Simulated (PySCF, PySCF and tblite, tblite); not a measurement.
# C3H7NOSe: a path driven as rotation about a bond, and NMR exchange

How fast is rotation about a bond in C3H7NOSe (`CON(C)C=[Se]`), and when do the exchanging lines merge?

Computed with tblite 0.8.0 (tight binding) and PySCF 2.14.0 (DFT, with response routines of our own); each step states its level. Atoms count from 0 throughout.

## Step 1: The starting structure

13 atoms, charge 0, multiplicity 1; geometry from: force field or distance geometry start.

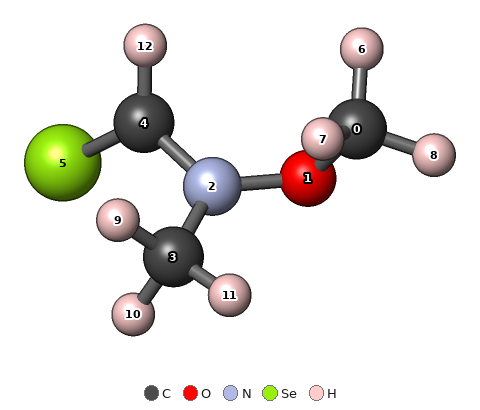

The starting geometry (carbon dark grey, oxygen red, nitrogen light blue, selenium green, hydrogen pink), atoms numbered.

## Step 2: GFN2-xTB relaxation, start minimum

Job settings and geometry (Å):

```
{"job": {"xc": "GFN2-xTB", "basis": "xTB", "kind": "relax"}, "charge": 0, "multiplicity": 1}
C      1.850400    -0.257400     0.093300
O      0.826100    -0.277500    -0.876400
N     -0.353100     0.057100    -0.337900
C     -1.136500    -0.844000     0.429000
C     -0.889600     1.382100    -0.555000
Se    -2.276200     1.691600    -1.545800
H      2.366300     0.735200     0.103000
H      1.508000    -0.492000     1.114200
H      2.631500    -0.966800    -0.287300
H     -1.507600    -0.304700     1.341400
H     -2.046400    -1.151700    -0.139300
H     -0.603200    -1.783500     0.708100
H     -0.374100     2.212100    -0.065100
```

Run with:

```bash
> OMP_NUM_THREADS=1 python ens_run.py task.json out
```

One launch serves the whole session.

Output:

```text
step      E/eV     max force
  0    -545.60913    3.650
  1    -545.86062    0.777
  2    -545.90469    0.662
  3    -545.97423    0.647
  4    -546.01228    0.676
  5    -546.07392    0.723
  6    -546.12663    0.625
  7    -546.19955    0.729
  8    -546.27932    0.900
  9    -546.37520    0.944
 10    -546.46649    0.890
 11    -546.53651    0.627
 12    -546.59060    0.739
 13    -546.64266    0.858
 14    -546.69649    1.234
 15    -546.74275    0.903
 16    -546.77604    0.494
 17    -546.79472    0.438
 18    -546.81680    0.426
 19    -546.83692    0.415
 20    -546.85159    0.303
 21    -546.86176    0.287
 22    -546.87041    0.280
 23    -546.87774    0.275
 24    -546.88396    0.278
 25    -546.88962    0.255
 26    -546.89658    0.272
 27    -546.90554    0.244
 28    -546.91008    0.216
 29    -546.91455    0.198
 30    -546.91825    0.171
 31    -546.92188    0.154
 32    -546.92474    0.133
 33    -546.92697    0.111
 34    -546.92875    0.108
 35    -546.93047    0.114
 36    -546.93232    0.116
 37    -546.93432    0.118
 38    -546.93655    0.128
 39    -546.93926    0.172
 40    -546.94229    0.170
 41    -546.94496    0.110
 42    -546.94669    0.110
 43    -546.94766    0.096
 44    -546.94838    0.063
 45    -546.94899    0.057
 46    -546.94938    0.051
 47    -546.94961    0.035
 48    -546.94977    0.028
 49    -546.94993    0.035
 50    -546.95011    0.037
 51    -546.95030    0.035
 52    -546.95051    0.040
 53    -546.95079    0.041
 54    -546.95115    0.051
 55    -546.95155    0.053
 56    -546.95190    0.052
 57    -546.95222    0.053
 58    -546.95255    0.057
 59    -546.95293    0.054
 60    -546.95335    0.045
 61    -546.95379    0.050
 62    -546.95423    0.048
 63    -546.95466    0.054
 64    -546.95500    0.041
 65    -546.95520    0.026
 66    -546.95529    0.023
 67    -546.95535    0.016
 68    -546.95539    0.013
 69    -546.95542    0.012
 70    -546.95545    0.007
 71    -546.95546    0.010
 72    -546.95547    0.007
 73    -546.95548    0.007
 74    -546.95549    0.008
 75    -546.95550    0.009
 76    -546.95553    0.014
 77    -546.95555    0.016
 78    -546.95558    0.017
 79    -546.95562    0.016
 80    -546.95567    0.017
 81    -546.95575    0.019
 82    -546.95586    0.026
 83    -546.95600    0.036
 84    -546.95615    0.038
 85    -546.95631    0.033
 86    -546.95649    0.042
 87    -546.95669    0.048
 88    -546.95690    0.050
 89    -546.95705    0.041
 90    -546.95714    0.021
 91    -546.95716    0.046
 92    -546.95723    0.017
 93    -546.95726    0.010
 94    -546.95731    0.011
 95    -546.95732    0.010
 96    -546.95733    0.008
 97    -546.95734    0.006
 98    -546.95735    0.004
 99    -546.95735    0.004
100    -546.95735    0.004
101    -546.95735    0.003
102    -546.95735    0.004
103    -546.95736    0.004
104    -546.95736    0.004
105    -546.95736    0.005
106    -546.95737    0.006
107    -546.95738    0.008
108    -546.95739    0.012
109    -546.95742    0.015
110    -546.95745    0.017
111    -546.95748    0.016
112    -546.95750    0.010
113    -546.95752    0.015
114    -546.95754    0.009
115    -546.95755    0.007
116    -546.95755    0.005
117    -546.95755    0.004
118    -546.95756    0.003
119    -546.95756    0.003
```

Gain 1.348 eV; displacement 0.59 Å root mean square.

## Step 3: Relaxed scan, rotation

Job settings and geometry (Å):

```
{"job": {"xc": "GFN2-xTB", "basis": "xTB", "coordinate": [["t", [5, 4, 2, 1], 0.25], ["t", [5, 4, 2, 3], 0.25], ["t", [12, 4, 2, 1], 0.25], ["t", [12, 4, 2, 3], 0.25]], "kind": "drive"}, "charge": 0, "multiplicity": 1}
C      1.842416    -0.151688     0.287713
O      0.893070    -0.420157    -0.732720
N     -0.384549     0.027851    -0.416401
C     -1.225911    -0.871113     0.326931
C     -0.755733     1.238308    -0.796977
Se    -2.334823     1.972295    -0.450188
H      1.918101     0.921475     0.484038
H      1.592600    -0.678460     1.213017
H      2.786726    -0.522654    -0.102807
H     -1.380858    -0.504263     1.344645
H     -2.197699    -0.942804    -0.163126
H     -0.753997    -1.850600     0.347867
H     -0.003731     1.782296    -1.359720
```

Output:

```text
point  coordinate     E/eV
  0    -75.100     -546.90421
  1    -60.900     -546.75377
  2    -46.500     -546.51707
  3    -31.000     -546.27045
  4    -15.300     -546.16058
  5      0.600     -546.08031
  6     16.500     -546.10210
  7     32.700     -546.25869
  8     47.900     -546.49850
  9     62.300     -546.69007
 10     76.600     -546.80953
 11     90.900     -546.85294
```

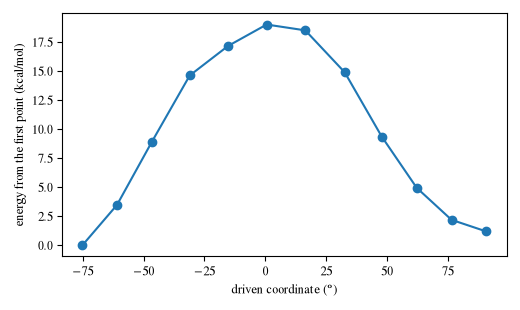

Energy along the scan.

## Step 4: Nudged elastic band, leg 1

Changed since step 3:

```diff
@@ -1,2 +1,2 @@
-{"job": {"xc": "GFN2-xTB", "basis": "xTB", "coordinate": [["t", [5, 4, 2, 1], 0.25], ["t", [5, 4, 2, 3], 0.25], ["t", [12, 4, 2, 1], 0.25], ["t", [12, 4, 2, 3], 0.25]], "kind": "drive"}, "charge": 0, "multiplicity": 1}
+{"job": {"xc": "GFN2-xTB", "basis": "xTB", "kind": "neb"}, "charge": 0, "multiplicity": 1}
 C      1.842416    -0.151688     0.287713
```

Output:

```text
image   E - E0 / eV
  0       0.0000
  1       0.0173
  2       0.3275
  3       0.8814
  4       0.6574
  5       0.2365
  6       0.0988
```

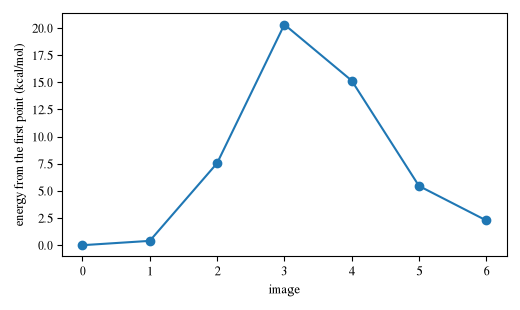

Energy along the band.

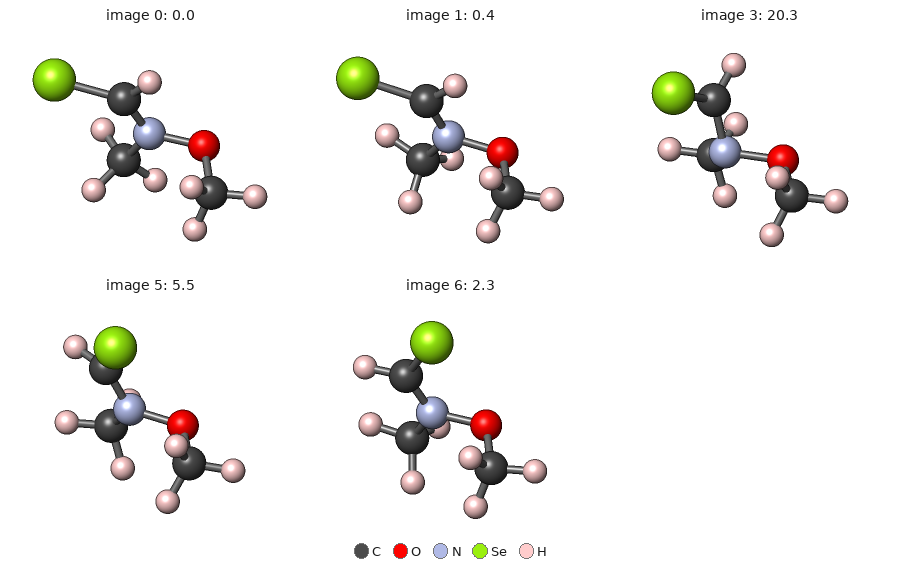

Images along the band, with energies in kcal/mol.

## Step 5: Saddle search, leg 1

Job settings and geometry (Å):

```
{"job": {"xc": "GFN2-xTB", "basis": "xTB", "kind": "saddle"}, "charge": 0, "multiplicity": 1}
C      1.872110     0.202581     0.482569
O      0.873226    -0.409443    -0.294218
N     -0.435341     0.051324     0.119485
C     -1.325232    -1.088907     0.188381
C     -0.824244     0.994237    -0.849122
Se    -0.982482     2.685148    -0.448424
H      1.894777     1.286147     0.323050
H      1.724995    -0.003454     1.545749
H      2.807098    -0.237295     0.140622
H     -0.929933    -1.782634     0.927809
H     -2.300066    -0.729086     0.512935
H     -1.423321    -1.600087    -0.776596
H     -0.951588     0.631468    -1.872241
```

Output:

```text
step      E/eV     max force
  0    -546.07619   0.0151
  1    -546.07684   0.0614
  2    -546.07687   0.0187
  3    -546.07694   0.0373
  4    -546.07700   0.0055
  5    -546.07700   0.0000
lowest wavenumbers (cm-1): -184.1 63.1 141.0 182.4 184.8 230.5
```

Point group C1; 1 imaginary mode, 184i cm⁻¹, carried by H12, C4. Steps downhill from it reached both ends.

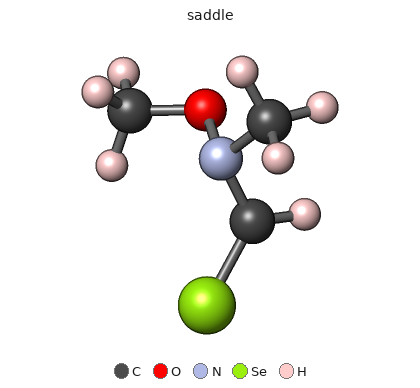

The saddle point.

## Step 6: Saddle search, other pyramid

Job settings and geometry (Å):

```
{"job": {"xc": "GFN2-xTB", "basis": "xTB", "kind": "saddle"}, "charge": 0, "multiplicity": 1}
C     -2.280325    -1.165517     0.854011
O     -1.526899     0.005001     1.051397
N     -0.431974     0.057538     0.106371
C      0.774934     0.441231     0.808160
C     -0.822749     0.990941    -0.870579
Se    -0.986733     2.685280    -0.486551
H     -2.714540    -1.193763    -0.150941
H     -1.670051    -2.059179     1.009115
H     -3.075777    -1.120576     1.595513
H      0.961848    -0.295195     1.587209
H      1.592495     0.424763     0.089424
H      0.701282     1.437780     1.259709
H     -0.951939     0.619097    -1.890207
```

Output:

```text
step      E/eV     max force
  0    -545.96173   0.7692
  1    -546.02020   0.2795
  2    -546.03028   0.0536
  3    -546.03058   0.0883
  4    -546.03083   0.0112
  5    -546.03084   0.0081
  6    -546.03086   0.0030
lowest wavenumbers (cm-1): -204.4 54.4 142.5 168.8 193.1 246.5
```

Point group C1; 1 imaginary mode, 204i cm⁻¹, carried by H12, C4, Se5, C3. Steps downhill from it reached both ends.

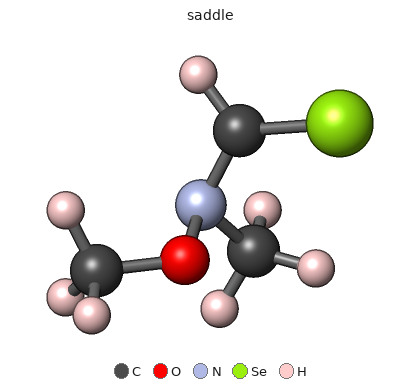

The saddle point.

## Step 7: Shieldings, start: PBE0/pcSseg-1

Job settings and geometry (Å):

```
{"job": {"kind": "nmr", "xc": "PBE0", "basis": "pcSseg-1", "pop": false}, "charge": 0, "multiplicity": 1}
C      1.842416    -0.151688     0.287713
O      0.893070    -0.420157    -0.732720
N     -0.384549     0.027851    -0.416401
C     -1.225911    -0.871113     0.326931
C     -0.755733     1.238308    -0.796977
Se    -2.334823     1.972295    -0.450188
H      1.918101     0.921475     0.484038
H      1.592600    -0.678460     1.213017
H      2.786726    -0.522654    -0.102807
H     -1.380858    -0.504263     1.344645
H     -2.197699    -0.942804    -0.163126
H     -0.753997    -1.850600     0.347867
H     -0.003731     1.782296    -1.359720
```

Output:

```text
coarse grid: 50480 points
cycle   1  E = -2649.0387502379  dE = -1.842e-01  |g| = 8.407e-01  |ddm| = 3.271e+00
cycle   2  E = -2648.8059196412  dE =  2.328e-01  |g| = 1.198e+00  |ddm| = 1.646e+00
cycle   3  E = -2649.0984429666  dE = -2.925e-01  |g| = 3.849e-01  |ddm| = 1.393e+00
cycle   4  E = -2649.1284556542  dE = -3.001e-02  |g| = 1.013e-01  |ddm| = 4.347e-01
cycle   5  E = -2649.1303807070  dE = -1.925e-03  |g| = 3.884e-02  |ddm| = 1.363e-01
cycle   6  E = -2649.1307259494  dE = -3.452e-04  |g| = 5.550e-03  |ddm| = 4.133e-02
cycle   7  E = -2649.1307309166  dE = -4.967e-06  |g| = 1.883e-03  |ddm| = 4.872e-03
final grid: 106504 points
cycle   8  E = -2649.1307840200  dE =  1.574e-06  |g| = 3.129e-03  |ddm| = 5.705e-03
cycle   9  E = -2649.1307768209  dE =  7.199e-06  |g| = 6.106e-03  |ddm| = 9.764e-03
cycle  10  E = -2649.1307865296  dE = -9.709e-06  |g| = 7.518e-04  |ddm| = 6.616e-03
cycle  11  E = -2649.1307866446  dE = -1.149e-07  |g| = 1.079e-04  |ddm| = 5.738e-04
cycle  12  E = -2649.1307866476  dE = -3.010e-09  |g| = 1.899e-05  |ddm| = 1.166e-04
cycle  13  E = -2649.1307866477  dE = -7.822e-11  |g| = 3.520e-06  |ddm| = 1.994e-05
converged SCF energy = -2649.1307866477

GIAO shielding tensors (ppm)
atom      isotropic    diamagn.    paramagn.     s11        s22        s33       span
  0 C      122.427     246.640    -124.212     86.184     99.467    181.630     95.446
  1 O      145.063     393.014    -247.951     -5.814     95.082    345.921    351.736
  2 N       26.802     325.888    -299.086    -87.714     73.440     94.680    182.394
  3 C      147.582     245.323     -97.741    126.918    138.602    177.226     50.308
  4 C      -15.914     251.493    -267.407   -163.564     -1.598    117.421    280.985
  5 Se     962.404    2999.964   -2037.560    -35.224    939.563   1982.872   2018.096
  6 H       28.047      30.234      -2.187     24.407     26.770     32.963      8.556
  7 H       27.755      30.344      -2.588     23.987     26.278     33.000      9.012
  8 H       27.800      28.873      -1.073     24.717     24.848     33.835      9.118
  9 H       28.115      29.157      -1.042     24.680     25.658     34.008      9.329
 10 H       27.334      28.231      -0.897     22.174     27.253     32.575     10.401
 11 H       28.527      29.509      -0.982     24.402     27.881     33.298      8.897
 12 H       21.808      29.855      -8.047     17.087     18.474     29.863     12.776
```

Run time: 18 s. Hardware: 1 thread of Intel Xeon at 2.80GHz, shared host; peak memory 0.82 GiB.

Key values: HOMO -5.74 eV, LUMO -0.99 eV; dipole 4.72 D.

## Step 8: Shieldings, saddle of leg 1: PBE0/pcSseg-1

Job settings and geometry (Å):

```
{"job": {"kind": "nmr", "xc": "PBE0", "basis": "pcSseg-1", "pop": false}, "charge": 0, "multiplicity": 1}
C      1.870569     0.195711     0.494229
O      0.878018    -0.403635    -0.300976
N     -0.431974     0.057538     0.106371
C     -1.323201    -1.080190     0.193797
C     -0.822749     0.990941    -0.870579
Se    -0.986733     2.685280    -0.486551
H      1.860317     1.285610     0.387997
H      1.743892    -0.065744     1.548134
H      2.812828    -0.199893     0.119750
H     -0.909048    -1.779473     0.917440
H     -2.285868    -0.717121     0.549762
H     -1.454112    -1.588121    -0.769166
H     -0.951939     0.619097    -1.890207
```

Output:

```text
coarse grid: 50480 points
cycle   1  E = -2649.0333073745  dE = -3.233e-01  |g| = 8.031e-01  |ddm| = 3.308e+00
cycle   2  E = -2648.9382144896  dE =  9.509e-02  |g| = 9.083e-01  |ddm| = 9.661e-01
cycle   3  E = -2649.0672799516  dE = -1.291e-01  |g| = 3.660e-01  |ddm| = 8.343e-01
cycle   4  E = -2649.0932387237  dE = -2.596e-02  |g| = 8.700e-02  |ddm| = 3.039e-01
cycle   5  E = -2649.0942684706  dE = -1.030e-03  |g| = 4.709e-02  |ddm| = 1.259e-01
cycle   6  E = -2649.0948707205  dE = -6.022e-04  |g| = 7.943e-03  |ddm| = 4.901e-02
cycle   7  E = -2649.0948842331  dE = -1.351e-05  |g| = 1.905e-03  |ddm| = 7.240e-03
cycle   8  E = -2649.0948853065  dE = -1.073e-06  |g| = 4.288e-04  |ddm| = 2.520e-03
final grid: 106504 points
cycle   9  E = -2649.0949103359  dE = -4.328e-09  |g| = 6.027e-04  |ddm| = 1.338e-03
cycle  10  E = -2649.0949101892  dE =  1.467e-07  |g| = 9.899e-04  |ddm| = 1.227e-03
cycle  11  E = -2649.0949104042  dE = -2.151e-07  |g| = 1.888e-04  |ddm| = 8.872e-04
cycle  12  E = -2649.0949104142  dE = -9.993e-09  |g| = 2.189e-05  |ddm| = 1.958e-04
cycle  13  E = -2649.0949104144  dE = -1.519e-10  |g| = 8.593e-06  |ddm| = 3.538e-05
converged SCF energy = -2649.0949104144

GIAO shielding tensors (ppm)
atom      isotropic    diamagn.    paramagn.     s11        s22        s33       span
  0 C      126.847     244.146    -117.299     93.442    106.476    180.623     87.181
  1 O      165.656     395.648    -229.991     46.102    103.289    347.578    301.476
  2 N       77.185     320.021    -242.836    -34.819     69.953    196.421    231.240
  3 C      145.108     246.164    -101.056    122.241    132.338    180.746     58.505
  4 C      -82.468     254.809    -337.277   -294.508    -54.252    101.357    395.865
  5 Se   -1020.090    2998.161   -4018.251  -4467.375   -440.491   1847.596   6314.971
  6 H       27.951      29.738      -1.787     23.762     26.982     33.109      9.347
  7 H       28.090      29.838      -1.748     24.129     26.233     33.908      9.779
  8 H       28.121      28.839      -0.718     24.170     25.542     34.650     10.480
  9 H       28.308      29.948      -1.640     24.279     27.199     33.447      9.167
 10 H       29.017      29.195      -0.178     24.776     27.022     35.254     10.478
 11 H       29.020      29.645      -0.625     25.328     26.868     34.865      9.537
 12 H       21.141      29.612      -8.471     15.341     20.377     27.705     12.364
```

Wall time 17 s (1 thread of Intel Xeon at 2.80GHz, shared host); peak memory 0.83 GiB.

Key values: HOMO -6.37 eV, LUMO -2.69 eV; dipole 1.53 D.

## Step 9: Shieldings, end: PBE0/pcSseg-1

Job settings and geometry (Å):

```
{"job": {"kind": "nmr", "xc": "PBE0", "basis": "pcSseg-1", "pop": false}, "charge": 0, "multiplicity": 1}
C      1.708511     0.122311     0.633902
O      0.967166    -0.258113    -0.513212
N     -0.392522    -0.006283    -0.395955
C     -1.179522    -1.143469     0.001144
C     -0.870301     1.173844    -0.771054
Se     0.092429     2.554770    -1.328326
H      1.586545     1.185973     0.850136
H      1.426704    -0.472289     1.508140
H      2.743524    -0.076743     0.369083
H     -0.875912    -1.480298     0.995367
H     -2.231218    -0.870961     0.020751
H     -1.027307    -1.961861    -0.706297
H     -1.950438     1.252766    -0.697231
```

Output:

```text
coarse grid: 50480 points
cycle   1  E = -2649.0243523136  dE = -1.693e-01  |g| = 8.583e-01  |ddm| = 3.281e+00
cycle   2  E = -2648.7206683001  dE =  3.037e-01  |g| = 1.326e+00  |ddm| = 1.867e+00
cycle   3  E = -2649.0955275966  dE = -3.749e-01  |g| = 3.871e-01  |ddm| = 1.555e+00
cycle   4  E = -2649.1248978164  dE = -2.937e-02  |g| = 1.081e-01  |ddm| = 4.393e-01
cycle   5  E = -2649.1271848220  dE = -2.287e-03  |g| = 3.993e-02  |ddm| = 1.435e-01
cycle   6  E = -2649.1275603455  dE = -3.755e-04  |g| = 5.247e-03  |ddm| = 4.130e-02
cycle   7  E = -2649.1275645970  dE = -4.251e-06  |g| = 1.791e-03  |ddm| = 4.171e-03
final grid: 106504 points
cycle   8  E = -2649.1275657902  dE =  1.423e-06  |g| = 3.050e-03  |ddm| = 5.855e-03
cycle   9  E = -2649.1275590939  dE =  6.696e-06  |g| = 5.986e-03  |ddm| = 9.462e-03
cycle  10  E = -2649.1275680345  dE = -8.941e-06  |g| = 7.486e-04  |ddm| = 6.397e-03
cycle  11  E = -2649.1275681491  dE = -1.147e-07  |g| = 1.062e-04  |ddm| = 5.816e-04
cycle  12  E = -2649.1275681522  dE = -3.045e-09  |g| = 2.027e-05  |ddm| = 1.229e-04
cycle  13  E = -2649.1275681523  dE = -9.913e-11  |g| = 3.475e-06  |ddm| = 2.062e-05
converged SCF energy = -2649.1275681523

GIAO shielding tensors (ppm)
atom      isotropic    diamagn.    paramagn.     s11        s22        s33       span
  0 C      129.898     245.951    -116.053     94.220    114.721    180.754     86.533
  1 O      170.020     392.564    -222.544     64.602     94.102    351.354    286.752
  2 N       24.283     326.568    -302.285   -124.965     86.690    111.125    236.090
  3 C      146.122     245.104     -98.982    116.922    134.879    186.564     69.642
  4 C      -14.957     252.999    -267.955   -186.529     35.263    106.396    292.925
  5 Se     971.444    2998.852   -2027.408    -41.328    902.449   2053.211   2094.539
  6 H       26.967      29.531      -2.564     20.929     28.269     31.702     10.772
  7 H       28.163      30.347      -2.184     23.784     26.737     33.968     10.184
  8 H       28.134      28.795      -0.661     24.786     24.981     34.635      9.849
  9 H       28.089      29.637      -1.548     23.470     27.074     33.723     10.253
 10 H       28.441      29.513      -1.072     24.703     27.421     33.200      8.496
 11 H       28.281      28.498      -0.216     24.260     26.085     34.498     10.238
 12 H       21.982      29.759      -7.777     16.917     17.735     31.294     14.377
```

Wall time 17 s (1 thread of Intel Xeon at 2.80GHz, shared host); peak memory 0.83 GiB.

This run: HOMO -5.56 eV, LUMO -0.96 eV; dipole 5.16 D.

## Step 10: Single-point energy: PBE0/pcSseg-1

Job settings and geometry (Å):

```
{"job": {"kind": "sp", "xc": "PBE0", "basis": "pcSseg-1", "pop": false}, "charge": 0, "multiplicity": 1}
C     -2.245555    -1.180359     0.876944
O     -1.581945     0.053777     0.970529
N     -0.459554     0.107694     0.057539
C      0.740055     0.388896     0.819579
C     -0.774954     1.094156    -0.897690
Se    -0.975594     2.813531    -0.605554
H     -2.697130    -1.322904    -0.109486
H     -1.567584    -2.012103     1.088795
H     -3.027108    -1.137178     1.633757
H      0.865268    -0.399794     1.558615
H      1.580898     0.378834     0.127868
H      0.691027     1.359496     1.325917
H     -0.978252     0.683354    -1.884183
```

Output:

```text
coarse grid: 50480 points
cycle   1  E = -2649.0243214168  dE = -3.242e-01  |g| = 8.146e-01  |ddm| = 3.282e+00
cycle   2  E = -2648.9056439357  dE =  1.187e-01  |g| = 9.661e-01  |ddm| = 1.058e+00
cycle   3  E = -2649.0571132538  dE = -1.515e-01  |g| = 3.915e-01  |ddm| = 9.433e-01
cycle   4  E = -2649.0876341094  dE = -3.052e-02  |g| = 1.178e-01  |ddm| = 3.790e-01
cycle   5  E = -2649.0903715597  dE = -2.737e-03  |g| = 4.538e-02  |ddm| = 1.500e-01
cycle   6  E = -2649.0908992497  dE = -5.277e-04  |g| = 7.525e-03  |ddm| = 4.293e-02
cycle   7  E = -2649.0909109586  dE = -1.171e-05  |g| = 1.933e-03  |ddm| = 7.538e-03
cycle   8  E = -2649.0909120797  dE = -1.121e-06  |g| = 4.247e-04  |ddm| = 2.629e-03
final grid: 106504 points
cycle   9  E = -2649.0909064936  dE = -1.163e-08  |g| = 5.735e-04  |ddm| = 1.288e-03
cycle  10  E = -2649.0909063535  dE =  1.401e-07  |g| = 9.588e-04  |ddm| = 1.191e-03
cycle  11  E = -2649.0909065530  dE = -1.995e-07  |g| = 2.021e-04  |ddm| = 8.630e-04
cycle  12  E = -2649.0909065645  dE = -1.151e-08  |g| = 2.110e-05  |ddm| = 2.083e-04
cycle  13  E = -2649.0909065647  dE = -1.578e-10  |g| = 8.642e-06  |ddm| = 3.425e-05
converged SCF energy = -2649.0909065647
```

Wall time 8.7 s (1 thread of Intel Xeon at 2.80GHz, shared host); peak memory 0.61 GiB.

In short: HOMO -6.44 eV, LUMO -2.79 eV; dipole 2.02 D.

(Continued in part 2 of 2.)
